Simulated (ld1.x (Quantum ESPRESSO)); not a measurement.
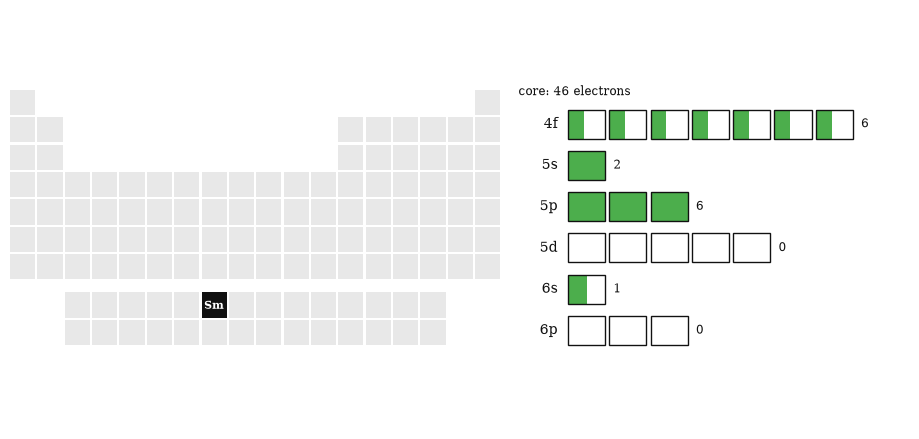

Left, the place of samarium in the periodic table; right, the valence shells of the reference configuration: a box for each of the 2l + 1 orbitals, shaded by the share of the shell that is filled, with the electron count at the right.

# Pseudopotential generation for Sm (part 1 of 2)

System: samarium (Sm, Z = 62), core [Kr] 4d10, reference valence 4f6 5s2 5p6 5d0 6s1 6p0 (an ion of charge +1), valence charge 16.
Method: ultrasoft potential, PBE, fully relativistic, made with ld1.x (Quantum ESPRESSO) 7.5.

## The program's output
```
     Program LD1 v.7.5
     --------------------------- All-electron run ----------------------------

     Sm
     dirac relativistic calculation

     atomic number is 62.00
     dft =PBE   lsd =0 sic =0 latt =0  beta=0.20 tr2=1.0E-14
     Exchange-correlation= PBE
                           (   1   4   3   4   0   0   0)
     mesh =1259 r(mesh) =  99.27220 a.u. xmin = -7.00 dx = 0.01250
     1 Ry =  13.60569312 eV, c = 137.03599908

     n l j   nl                  e(Ry)          e(Ha)          e(eV)
     Spin orbit split results
     1 0 0.5 1S 1( 2.00)     -3427.9816     -1713.9908    -46640.0659
     2 0 0.5 2S 1( 2.00)      -560.2668      -280.1334     -7622.8180
     2 1 0.5 2P 1( 2.00)      -531.0361      -265.5181     -7225.1144
     2 1 1.5 2P 1( 4.00)      -486.7258      -243.3629     -6622.2414
     3 0 0.5 3S 1( 2.00)      -123.0981       -61.5491     -1674.8350
     3 1 0.5 3P 1( 2.00)      -110.5289       -55.2645     -1503.8229
     3 1 1.5 3P 1( 4.00)      -101.5563       -50.7781     -1381.7436
     4 0 0.5 4S 1( 2.00)       -24.8179       -12.4090      -337.6652
     4 1 0.5 4P 1( 2.00)       -20.0001       -10.0001      -272.1152
     4 1 1.5 4P 1( 4.00)       -18.0311        -9.0155      -245.3252
     3 2 1.5 3D 1( 4.00)       -79.7773       -39.8887     -1085.4255
     3 2 2.5 3D 1( 6.00)       -77.8287       -38.9144     -1058.9136
     5 0 0.5 5S 1( 2.00)        -3.6276        -1.8138       -49.3565
     5 1 0.5 5P 1( 2.00)        -2.3406        -1.1703       -31.8449
     5 1 1.5 5P 1( 4.00)        -2.0809        -1.0405       -28.3122
     4 2 1.5 4D 1( 4.00)       -10.1084        -5.0542      -137.5321
     4 2 2.5 4D 1( 6.00)        -9.7567        -4.8784      -132.7472
     4 3 2.5 4F 1( 2.57)        -0.6513        -0.3257        -8.8619
     4 3 3.5 4F 1( 3.43)        -0.6115        -0.3058        -8.3200
     5 2 1.5 5D 1( 0.00)        -0.5393        -0.2696        -7.3371
     5 2 2.5 5D 1( 0.00)        -0.5224        -0.2612        -7.1073
     6 0 0.5 6S 1( 1.00)        -0.6186        -0.3093        -8.4171
     6 1 0.5 6P 1( 0.00)        -0.4066        -0.2033        -5.5316
     6 1 1.5 6P 1( 0.00)        -0.3832        -0.1916        -5.2140
     Averaged results
     1 0     1S 1( 2.00)     -3427.9816     -1713.9908    -46640.0659
     2 0     2S 1( 2.00)      -560.2668      -280.1334     -7622.8180
     2 1     2P 1( 6.00)      -501.4959      -250.7479     -6823.1991
     3 0     3S 1( 2.00)      -123.0981       -61.5491     -1674.8350
     3 1     3P 1( 6.00)      -104.5472       -52.2736     -1422.4367
     4 0     4S 1( 2.00)       -24.8179       -12.4090      -337.6652
     4 1     4P 1( 6.00)       -18.6874        -9.3437      -254.2552
     3 2     3D 1(10.00)       -78.6081       -39.3041     -1069.5183
     5 0     5S 1( 2.00)        -3.6276        -1.8138       -49.3565
     5 1     5P 1( 6.00)        -2.1675        -1.0837       -29.4897
     4 2     4D 1(10.00)        -9.8974        -4.9487      -134.6612
     4 3     4F 1( 6.00)        -0.6286        -0.3143        -8.5522
     5 2     5D 1( 0.00)        -0.5291        -0.2646        -7.1992
     6 0     6S 1( 1.00)        -0.6186        -0.3093        -8.4171
     6 1     6P 1( 0.00)        -0.3910        -0.1955        -5.3199

     final scf error:  9.1E-15 reached in  27 iterations

     Etot =  -20868.583789 Ry,  -10434.291895 Ha, -283931.546950 eV

     Ekin =   22630.554995 Ry,   11315.277497 Ha,  307904.386463 eV
     Encl =  -51109.739111 Ry,  -25554.869556 Ha, -695383.425942 eV
     Eh   =    8083.075690 Ry,    4041.537845 Ha,  109975.847323 eV
     Exc  =    -472.475363 Ry,    -236.237681 Ha,   -6428.354793 eV

     normalization and overlap integrals

     s(1S/1S) =  1.000000  <r> =   0.0227  <r2> =    0.0007  r(max) =   0.0144
     s(2S/2S) =  1.000000  <r> =   0.0965  <r2> =    0.0110  r(max) =   0.0819
     s(2P/2P) =  1.000000  <r> =   0.0807  <r2> =    0.0080  r(max) =   0.0630
     s(2P/2P) =  1.000000  <r> =   0.0874  <r2> =    0.0093  r(max) =   0.0679
     s(3S/3S) =  1.000000  <r> =   0.2545  <r2> =    0.0742  r(max) =   0.2341
     s(3P/3P) =  1.000000  <r> =   0.2442  <r2> =    0.0693  r(max) =   0.2199
     s(3P/3P) =  1.000000  <r> =   0.2569  <r2> =    0.0765  r(max) =   0.2341
     s(4S/4S) =  1.000000  <r> =   0.5791  <r2> =    0.3787  r(max) =   0.5408
     s(4P/4P) =  1.000000  <r> =   0.5933  <r2> =    0.4007  r(max) =   0.5476
     s(4P/4P) =  1.000000  <r> =   0.6222  <r2> =    0.4404  r(max) =   0.5686
     s(3D/3D) =  1.000000  <r> =   0.2286  <r2> =    0.0616  r(max) =   0.1869
     s(3D/3D) =  1.000000  <r> =   0.2326  <r2> =    0.0636  r(max) =   0.1893
     s(5S/5S) =  1.000000  <r> =   1.4104  <r2> =    2.2389  r(max) =   1.2654
     s(5P/5P) =  1.000000  <r> =   1.5921  <r2> =    2.8801  r(max) =   1.3811
     s(5P/5P) =  1.000000  <r> =   1.6871  <r2> =    3.2368  r(max) =   1.4519
     s(4D/4D) =  1.000000  <r> =   0.6648  <r2> =    0.5133  r(max) =   0.5830
     s(4D/4D) =  1.000000  <r> =   0.6752  <r2> =    0.5293  r(max) =   0.5903
     s(4F/4F) =  1.000000  <r> =   0.9966  <r2> =    1.3684  r(max) =   0.6129
     s(4F/4F) =  1.000000  <r> =   1.0157  <r2> =    1.4314  r(max) =   0.6129
     s(5D/5D) =  1.000000  <r> =   2.7919  <r2> =    9.3411  r(max) =   2.0603
     s(5D/5D) =  1.000000  <r> =   2.8610  <r2> =    9.8079  r(max) =   2.1125
     s(6S/6S) =  1.000000  <r> =   3.9119  <r2> =   17.1997  r(max) =   3.4396
     s(6P/6P) =  1.000000  <r> =   4.8414  <r2> =   26.3715  r(max) =   4.2540
     s(6P/6P) =  1.000000  <r> =   5.0673  <r2> =   28.8471  r(max) =   4.4166

     ------------------------ End of All-electron run ------------------------

     --------------------- Generating US pseudopotential ---------------------

      Generating local potential from pseudized AE potential:
      Matching radius rcloc =   1.8500
      Enforcing V''(0)=0 (lloc=-2)

      Local pseudo, rcloc= 1.864 Estimated cut-off energy=     9.09 Ry

      Computing core charge for nlcc:

       r > 0.86 : true rho core
      Core charge pseudized with two Bessel functions
      Integrated core pseudo-charge :  26.29

     Fully relativistic calculation: |psi|^2

     Wfc 5S LC norm =  0.99976039 SC norm =  0.00023959 missing  0.00000002

     Wfc 6S LC norm =  0.99996790 SC norm =  0.00003013 missing  0.00000197

     Wfc 5P LC norm =  0.99981244 SC norm =  0.00018751 missing  0.00000004

     Wfc 5P LC norm =  0.99983225 SC norm =  0.00016754 missing  0.00000020

     Wfc 6P LC norm =  0.99997916 SC norm =  0.00002045 missing  0.00000038

     Wfc 6P LC norm =  0.99998066 SC norm =  0.00001646 missing  0.00000288

     Wfc 5D LC norm =  0.99993808 SC norm =  0.00006189 missing  0.00000004

     Wfc 5D LC norm =  0.99994115 SC norm =  0.00005564 missing  0.00000321

     Wfc 4F LC norm =  0.99956176 SC norm =  0.00043824 missing  0.00000000

     Wfc 4F LC norm =  0.99957135 SC norm =  0.00042846 missing  0.00000019
      Wfc-us  5S rcutus= 2.009  Estimated cut-off energy=    13.21 Ry
      Wfc-us  6S rcutus= 2.009  Estimated cut-off energy=    25.49 Ry
      Wfc-us  5P rcutus= 2.781  Estimated cut-off energy=    11.25 Ry
      Wfc-us  5P rcutus= 2.781  Estimated cut-off energy=    11.12 Ry
      Wfc-us  6P rcutus= 2.781  Estimated cut-off energy=    21.13 Ry
      Wfc-us  6P rcutus= 2.781  Estimated cut-off energy=    20.79 Ry
      Wfc-us  5D rcutus= 2.998  Estimated cut-off energy=    12.76 Ry
      Wfc-us  5D rcutus= 2.998  Estimated cut-off energy=    12.73 Ry
      Wfc-us  5D rcutus= 2.998  Estimated cut-off energy=    15.62 Ry
      Wfc-us  5D rcutus= 2.998  Estimated cut-off energy=    15.24 Ry
      Wfc-us  4F rcutus= 1.103  Estimated cut-off energy=   128.77 Ry
      Wfc-us  4F rcutus= 1.103  Estimated cut-off energy=   128.68 Ry
      Wfc-us  4F rcutus= 1.103  Estimated cut-off energy=   181.45 Ry
      Wfc-us  4F rcutus= 1.103  Estimated cut-off energy=   666.69 Ry

     Q pseudized with Bessel functions
     Expected ecutrho=     412.1593 due to l1=  2   l2=  3

     ------------------- End of pseudopotential generation -------------------

     --------------------------- All-electron run ----------------------------

     Sm
     dirac relativistic calculation

     atomic number is 62.00
     dft =PBE   lsd =0 sic =0 latt =0  beta=0.20 tr2=1.0E-14
     Exchange-correlation= PBE
                           (   1   4   3   4   0   0   0)
     mesh =1259 r(mesh) =  99.27220 a.u. xmin = -7.00 dx = 0.01250
     1 Ry =  13.60569312 eV, c = 137.03599908

     n l j   nl                  e(Ry)          e(Ha)          e(eV)
     Spin orbit split results
     1 0 0.5 1S 1( 2.00)     -3427.9816     -1713.9908    -46640.0659
     2 0 0.5 2S 1( 2.00)      -560.2668      -280.1334     -7622.8180
     2 1 0.5 2P 1( 2.00)      -531.0361      -265.5181     -7225.1144
     2 1 1.5 2P 1( 4.00)      -486.7258      -243.3629     -6622.2414
     3 0 0.5 3S 1( 2.00)      -123.0981       -61.5491     -1674.8350
     3 1 0.5 3P 1( 2.00)      -110.5289       -55.2645     -1503.8229
     3 1 1.5 3P 1( 4.00)      -101.5563       -50.7781     -1381.7436
     4 0 0.5 4S 1( 2.00)       -24.8179       -12.4090      -337.6652
     4 1 0.5 4P 1( 2.00)       -20.0001       -10.0001      -272.1152
     4 1 1.5 4P 1( 4.00)       -18.0311        -9.0155      -245.3252
     3 2 1.5 3D 1( 4.00)       -79.7773       -39.8887     -1085.4255
     3 2 2.5 3D 1( 6.00)       -77.8287       -38.9144     -1058.9136
     5 0 0.5 5S 1( 2.00)        -3.6276        -1.8138       -49.3565
     5 1 0.5 5P 1( 2.00)        -2.3406        -1.1703       -31.8449
     5 1 1.5 5P 1( 4.00)        -2.0809        -1.0405       -28.3122
     4 2 1.5 4D 1( 4.00)       -10.1084        -5.0542      -137.5321
     4 2 2.5 4D 1( 6.00)        -9.7567        -4.8784      -132.7472
     4 3 2.5 4F 1( 2.57)        -0.6513        -0.3257        -8.8619
     4 3 3.5 4F 1( 3.43)        -0.6115        -0.3058        -8.3200
     5 2 1.5 5D 1( 0.00)        -0.5393        -0.2696        -7.3371
     5 2 2.5 5D 1( 0.00)        -0.5224        -0.2612        -7.1073
     6 0 0.5 6S 1( 1.00)        -0.6186        -0.3093        -8.4171
     6 1 0.5 6P 1( 0.00)        -0.4066        -0.2033        -5.5316
     6 1 1.5 6P 1( 0.00)        -0.3832        -0.1916        -5.2140
     Averaged results
     1 0     1S 1( 2.00)     -3427.9816     -1713.9908    -46640.0659
     2 0     2S 1( 2.00)      -560.2668      -280.1334     -7622.8180
     2 1     2P 1( 6.00)      -501.4959      -250.7479     -6823.1991
     3 0     3S 1( 2.00)      -123.0981       -61.5491     -1674.8350
     3 1     3P 1( 6.00)      -104.5472       -52.2736     -1422.4367
     4 0     4S 1( 2.00)       -24.8179       -12.4090      -337.6652
     4 1     4P 1( 6.00)       -18.6874        -9.3437      -254.2552
     3 2     3D 1(10.00)       -78.6081       -39.3041     -1069.5183
     5 0     5S 1( 2.00)        -3.6276        -1.8138       -49.3565
     5 1     5P 1( 6.00)        -2.1675        -1.0837       -29.4897
     4 2     4D 1(10.00)        -9.8974        -4.9487      -134.6612
     4 3     4F 1( 6.00)        -0.6286        -0.3143        -8.5522
     5 2     5D 1( 0.00)        -0.5291        -0.2646        -7.1992
     6 0     6S 1( 1.00)        -0.6186        -0.3093        -8.4171
     6 1     6P 1( 0.00)        -0.3910        -0.1955        -5.3199

     final scf error:  9.1E-15 reached in  27 iterations

     Etot =  -20868.583789 Ry,  -10434.291895 Ha, -283931.546950 eV

     Ekin =   22630.554995 Ry,   11315.277497 Ha,  307904.386463 eV
     Encl =  -51109.739111 Ry,  -25554.869556 Ha, -695383.425942 eV
     Eh   =    8083.075690 Ry,    4041.537845 Ha,  109975.847323 eV
     Exc  =    -472.475363 Ry,    -236.237681 Ha,   -6428.354793 eV

     normalization and overlap integrals

     s(1S/1S) =  1.000000  <r> =   0.0227  <r2> =    0.0007  r(max) =   0.0144
     s(2S/2S) =  1.000000  <r> =   0.0965  <r2> =    0.0110  r(max) =   0.0819
     s(2P/2P) =  1.000000  <r> =   0.0807  <r2> =    0.0080  r(max) =   0.0630
     s(2P/2P) =  1.000000  <r> =   0.0874  <r2> =    0.0093  r(max) =   0.0679
     s(3S/3S) =  1.000000  <r> =   0.2545  <r2> =    0.0742  r(max) =   0.2341
     s(3P/3P) =  1.000000  <r> =   0.2442  <r2> =    0.0693  r(max) =   0.2199
     s(3P/3P) =  1.000000  <r> =   0.2569  <r2> =    0.0765  r(max) =   0.2341
     s(4S/4S) =  1.000000  <r> =   0.5791  <r2> =    0.3787  r(max) =   0.5408
     s(4P/4P) =  1.000000  <r> =   0.5933  <r2> =    0.4007  r(max) =   0.5476
     s(4P/4P) =  1.000000  <r> =   0.6222  <r2> =    0.4404  r(max) =   0.5686
     s(3D/3D) =  1.000000  <r> =   0.2286  <r2> =    0.0616  r(max) =   0.1869
     s(3D/3D) =  1.000000  <r> =   0.2326  <r2> =    0.0636  r(max) =   0.1893
     s(5S/5S) =  1.000000  <r> =   1.4104  <r2> =    2.2389  r(max) =   1.2654
     s(5P/5P) =  1.000000  <r> =   1.5921  <r2> =    2.8801  r(max) =   1.3811
     s(5P/5P) =  1.000000  <r> =   1.6871  <r2> =    3.2368  r(max) =   1.4519
     s(4D/4D) =  1.000000  <r> =   0.6648  <r2> =    0.5133  r(max) =   0.5830
     s(4D/4D) =  1.000000  <r> =   0.6752  <r2> =    0.5293  r(max) =   0.5903
     s(4F/4F) =  1.000000  <r> =   0.9966  <r2> =    1.3684  r(max) =   0.6129
     s(4F/4F) =  1.000000  <r> =   1.0157  <r2> =    1.4314  r(max) =   0.6129
     s(5D/5D) =  1.000000  <r> =   2.7919  <r2> =    9.3411  r(max) =   2.0603
     s(5D/5D) =  1.000000  <r> =   2.8610  <r2> =    9.8079  r(max) =   2.1125
     s(6S/6S) =  1.000000  <r> =   3.9119  <r2> =   17.1997  r(max) =   3.4396
     s(6P/6P) =  1.000000  <r> =   4.8414  <r2> =   26.3715  r(max) =   4.2540
     s(6P/6P) =  1.000000  <r> =   5.0673  <r2> =   28.8471  r(max) =   4.4166

     ------------------------ End of All-electron run ------------------------

     Computing logarithmic derivative in   3.25156
     Computing logarithmic derivative in   3.25156
     Computing the partial wave expansion
     R is outside the sphere for l=    0 j= 0.50
     R is outside the sphere for l=    0 j= 0.50
     R is outside the sphere for l=    1 j= 0.50
     R is outside the sphere for l=    1 j= 0.50
     R is outside the sphere for l=    1 j= 1.50
     R is outside the sphere for l=    1 j= 1.50
     R is outside the sphere for l=    2 j= 1.50
     R is outside the sphere for l=    2 j= 1.50
     R is outside the sphere for l=    2 j= 2.50
     R is outside the sphere for l=    2 j= 2.50
     R is outside the sphere for l=    3 j= 2.50
     R is outside the sphere for l=    3 j= 2.50
     R is outside the sphere for l=    3 j= 3.50
     R is outside the sphere for l=    3 j= 3.50

     ---------------------- Testing the pseudopotential ----------------------

     Sm
     dirac relativistic calculation

     atomic number is 62.00   valence charge is 16.00
     dft =PBE   lsd =0 sic =0 latt =0  beta=0.20 tr2=1.0E-14
     mesh =1259 r(mesh) =  99.27220 xmin = -7.00 dx = 0.01250

     n l  j  nl             e AE (Ry)       e PS (Ry)    De AE-PS (Ry)
     4 3 2.5 4F   1( 2.57)       -0.65134       -0.65133       -0.00000
     4 3 3.5 4F   1( 3.43)       -0.61151       -0.61151        0.00000
     1 0 0.5 5S   1( 2.00)       -3.62764       -3.62764       -0.00000
     2 1 0.5 5P   1( 2.00)       -2.34055       -2.34055       -0.00000
     2 1 1.5 5P   1( 4.00)       -2.08091       -2.08091        0.00000
     3 2 1.5 5D   1( 0.00)       -0.53927       -0.53927       -0.00000
     3 2 2.5 5D   1( 0.00)       -0.52238       -0.52238        0.00000
     2 0 0.5 6S   1( 1.00)       -0.61864       -0.61864       -0.00000
     3 1 0.5 6P   1( 0.00)       -0.40657       -0.40656       -0.00000
     3 1 1.5 6P   1( 0.00)       -0.38322       -0.38322       -0.00000

     eps = 2.2E-15  iter =  4

     Etot =  -20868.583789 Ry,  -10434.291895 Ha, -283931.546950 eV
     Etotps =  -259.025488 Ry,    -129.512744 Ha,   -3524.221307 eV

     Ekin =      83.474330 Ry,      41.737165 Ha,    1135.726122 eV
     Encl =    -332.818441 Ry,    -166.409220 Ha,   -4528.225568 eV
     Ehrt =     144.933784 Ry,      72.466892 Ha,    1971.924593 eV
     Ecxc =    -123.747141 Ry,     -61.873570 Ha,   -1683.665622 eV
     (Ecc =     -92.648644 Ry,     -46.324322 Ha,   -1260.549017 eV)
     Epseu=     -30.868022 Ry,     -15.434011 Ha,    -419.980833 eV

     ---------------------- End of pseudopotential test ----------------------
```

## Output of the test run (extracts)
```
     ---------------------- Testing the pseudopotential ----------------------

     Sm
     dirac relativistic calculation

     atomic number is 62.00   valence charge is 16.00
     dft =PBE   lsd =0 sic =0 latt =0  beta=0.20 tr2=1.0E-14
     mesh =1259 r(mesh) =  99.27220 xmin = -7.00 dx = 0.01250

     n l  j  nl             e AE (Ry)       e PS (Ry)    De AE-PS (Ry)
     4 3 2.5 4F   1( 2.57)       -0.65134       -0.65133       -0.00000
     4 3 3.5 4F   1( 3.43)       -0.61151       -0.61151        0.00000
     1 0 0.5 5S   1( 2.00)       -3.62764       -3.62764       -0.00000
     2 1 0.5 5P   1( 2.00)       -2.34055       -2.34055       -0.00000
     2 1 1.5 5P   1( 4.00)       -2.08091       -2.08091        0.00000
     3 2 1.5 5D   1( 0.00)       -0.53927       -0.53927       -0.00000
     3 2 2.5 5D   1( 0.00)       -0.52238       -0.52238        0.00000
     2 0 0.5 6S   1( 1.00)       -0.61864       -0.61864       -0.00000
     3 1 0.5 6P   1( 0.00)       -0.40657       -0.40656       -0.00000
     3 1 1.5 6P   1( 0.00)       -0.38322       -0.38322       -0.00000

     eps = 2.1E-15  iter =  4

     Etot =  -20868.583789 Ry,  -10434.291895 Ha, -283931.546950 eV
     Etotps =  -259.025488 Ry,    -129.512744 Ha,   -3524.221307 eV

     Ekin =      83.474330 Ry,      41.737165 Ha,    1135.726122 eV
     Encl =    -332.818441 Ry,    -166.409220 Ha,   -4528.225568 eV
     Ehrt =     144.933784 Ry,      72.466892 Ha,    1971.924593 eV
     Ecxc =    -123.747141 Ry,     -61.873570 Ha,   -1683.665622 eV
     (Ecc =     -92.648644 Ry,     -46.324322 Ha,   -1260.549017 eV)
     Epseu=     -30.868022 Ry,     -15.434011 Ha,    -419.980833 eV

     ---------------------- End of pseudopotential test ----------------------

     ---------------------- Testing the pseudopotential ----------------------

     Sm
     dirac relativistic calculation

     atomic number is 62.00   valence charge is 16.00
     dft =PBE   lsd =0 sic =0 latt =0  beta=0.20 tr2=1.0E-14
     mesh =1259 r(mesh) =  99.27220 xmin = -7.00 dx = 0.01250

     n l  j  nl             e AE (Ry)       e PS (Ry)    De AE-PS (Ry)
     4 3 2.5 4F   1( 2.57)       -0.20379       -0.20417        0.00038
     4 3 3.5 4F   1( 3.43)       -0.16410       -0.16446        0.00036
     1 0 0.5 5S   1( 2.00)       -3.17533       -3.17524       -0.00008
     2 1 0.5 5P   1( 2.00)       -1.88891       -1.88873       -0.00018
     2 1 1.5 5P   1( 4.00)       -1.62997       -1.63096        0.00100
     3 2 1.5 5D   1( 0.00)       -0.13165       -0.13178        0.00013
     3 2 2.5 5D   1( 0.00)       -0.11860       -0.11868        0.00008
     2 0 0.5 6S   1( 2.00)       -0.26332       -0.26331       -0.00001
     3 1 0.5 6P   1( 0.00)       -0.09843       -0.09843       -0.00000
     3 1 1.5 6P   1( 0.00)       -0.08494       -0.08494       -0.00000

     eps = 1.5E-15  iter = 11

     Etot =  -20869.020955 Ry,  -10434.510478 Ha, -283937.494892 eV
     Etotps =  -259.462642 Ry,    -129.731321 Ha,   -3530.169078 eV
     dEtot_ae =      -0.437166 Ry
     dEtot_ps =      -0.437153 Ry,   Delta E=      -0.000013 Ry

     Ekin =      83.537516 Ry,      41.768758 Ha,    1136.585804 eV
     Encl =    -340.038799 Ry,    -170.019400 Ha,   -4626.463552 eV
     Ehrt =     151.842633 Ry,      75.921317 Ha,    2065.924270 eV
     Ecxc =    -124.008738 Ry,     -62.004369 Ha,   -1687.224829 eV
     (Ecc =     -92.648644 Ry,     -46.324322 Ha,   -1260.549017 eV)
     Epseu=     -30.795254 Ry,     -15.397627 Ha,    -418.990771 eV

     ---------------------- End of pseudopotential test ----------------------

     ---------------------- Testing the pseudopotential ----------------------

     Sm
     dirac relativistic calculation

     atomic number is 62.00   valence charge is 16.00
     dft =PBE   lsd =0 sic =0 latt =0  beta=0.20 tr2=1.0E-14
     mesh =1259 r(mesh) =  99.27220 xmin = -7.00 dx = 0.01250

     n l  j  nl             e AE (Ry)       e PS (Ry)    De AE-PS (Ry)
     4 3 2.5 4F   1( 2.57)       -1.17615       -1.17571       -0.00045
     4 3 3.5 4F   1( 3.43)       -1.13611       -1.13568       -0.00043
     1 0 0.5 5S   1( 2.00)       -4.15764       -4.15753       -0.00011
     2 1 0.5 5P   1( 2.00)       -2.86755       -2.86757        0.00002
     2 1 1.5 5P   1( 4.00)       -2.60580       -2.60485       -0.00095
     3 2 1.5 5D   1( 0.00)       -1.01283       -1.01264       -0.00019
     3 2 2.5 5D   1( 0.00)       -0.99233       -0.99220       -0.00013
     2 0 0.5 6S   1( 0.00)       -1.01241       -1.01246        0.00005
     3 1 0.5 6P   1( 0.00)       -0.74634       -0.74633       -0.00001
     3 1 1.5 6P   1( 0.00)       -0.71013       -0.71010       -0.00003

     eps = 2.8E-15  iter = 11

     Etot =  -20867.768767 Ry,  -10433.884383 Ha, -283920.458001 eV
     Etotps =  -258.210452 Ry,    -129.105226 Ha,   -3513.132171 eV
     dEtot_ae =       0.815023 Ry
     dEtot_ps =       0.815037 Ry,   Delta E=      -0.000014 Ry

     Ekin =      83.206556 Ry,      41.603278 Ha,    1132.082865 eV
     Encl =    -324.334116 Ry,    -162.167058 Ha,   -4412.790452 eV
     Ehrt =     137.298142 Ry,      68.649071 Ha,    1868.036384 eV
     Ecxc =    -123.473687 Ry,     -61.736843 Ha,   -1679.945090 eV
     (Ecc =     -92.648644 Ry,     -46.324322 Ha,   -1260.549017 eV)
     Epseu=     -30.907347 Ry,     -15.453673 Ha,    -420.515878 eV
```

(Continued in part 2.) Outcome of the run: generated, but the overlap operator is not positive, so unusable; the Bessel test doesn't meet the 6s level.

Timing: the run behind this took 3.2 s of wall time on one thread (processor not recorded).
